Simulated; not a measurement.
GaHO···HCl

```xyz
5

Ga   -1.1244    0.7323    0.5269
H     2.0644    0.3182    1.3890
Cl    1.9724   -0.5779    0.4681
O    -1.8143   -0.3111   -0.7703
H    -1.3907   -1.0081   -1.2800
```

These are results of RKS PBE0-D4/def2-SVP, not measurements.

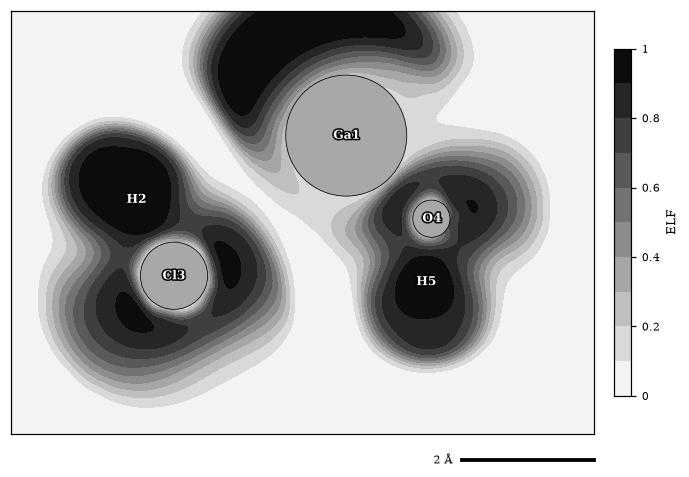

Figure 1. Electron localisation function on the molecular plane. Grey discs cover the atomic cores.

**Read the bonding off the picture.**

Atoms in the plane: Ga, H, Cl and O. Ga1···Cl3 (3.36 Å): the ELF dips to about 0.10 between them. Ga–O (1.80 Å): the ELF peaks at about 0.85 in the valence shell of O, 0.6 Å from its nucleus, and is about 0.20 at the midpoint. O–H (0.96 Å): the ELF climbs to about 1 towards the hydrogen, as it does in any bond to H: an ordinary covalent bond to hydrogen. Cl–H (1.29 Å): the ELF climbs to about 1 towards the hydrogen. The ELF also peaks beside Cl3 and O4, away from the bonds: lone-pair regions.

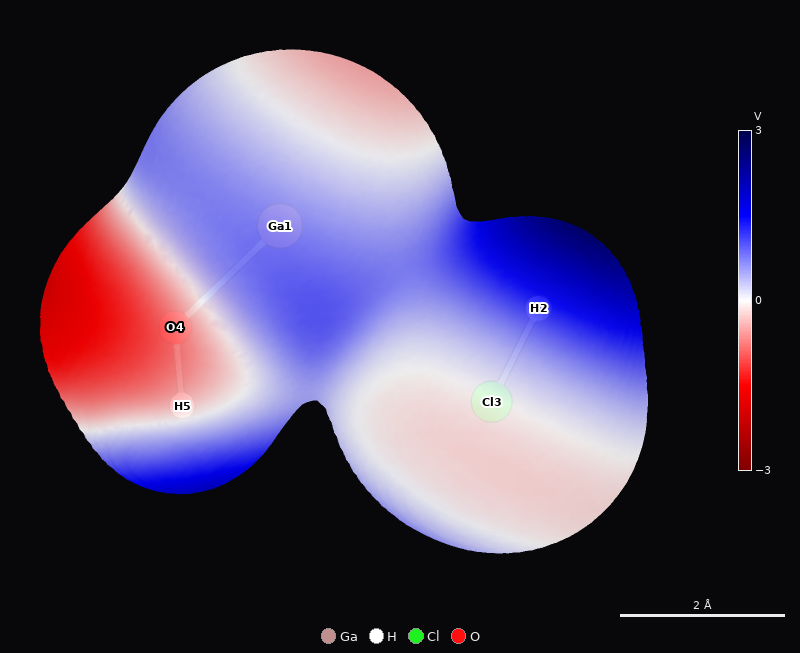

Figure 2. The electrostatic potential painted on the density surface at 0.002 e/bohr³, seen across its widest extent; the colour scale runs from red (negative) to blue (positive).

**Where is the surface potential most negative and most positive?**

The most negative region (about −1.9 V, or −44 kcal/mol for a unit charge) lies over O4, the most positive (about +2.6 V, or +60 kcal/mol for a unit charge) over H2. Cl3 shows a σ-hole: about +0.7 V, or +16 kcal/mol for a unit charge at the tip opposite its bond, against about 0.0 V on its flanks. O4 is a likely acceptor of a hydrogen bond.

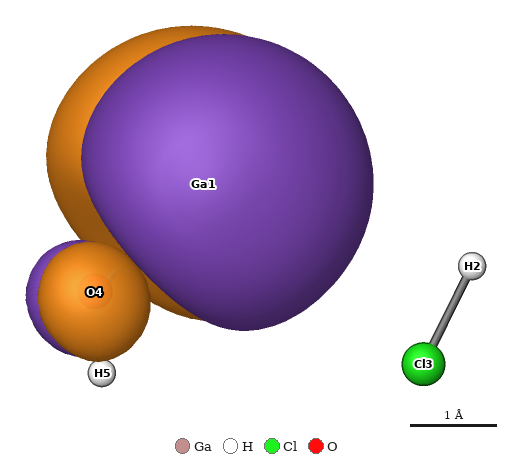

Figure 3. The LUMO at ±0.08 Å⁻³ᐟ² (orange and purple are the two phases), seen across its widest extent.

**What is the character of this orbital?**

By Hirshfeld shares it lies mainly on Ga1 (about 90 %) and O4 (about 10 %); it changes sign across the molecular plane (π type). Its energy is −0.64 eV.

Timing: the PBE0-D4/def2-SVP relaxation behind this (5 atoms in its input) needed 27 s on one thread of Arm Neoverse V2, with a peak memory of 0.14 GiB. Command: `dft run input.yaml --threads 1 --pin off --max-ram 2048MiB --backend cpu --events-out ev --progress --plain --runs-dir out`. The host was shared, and the program was a development build.
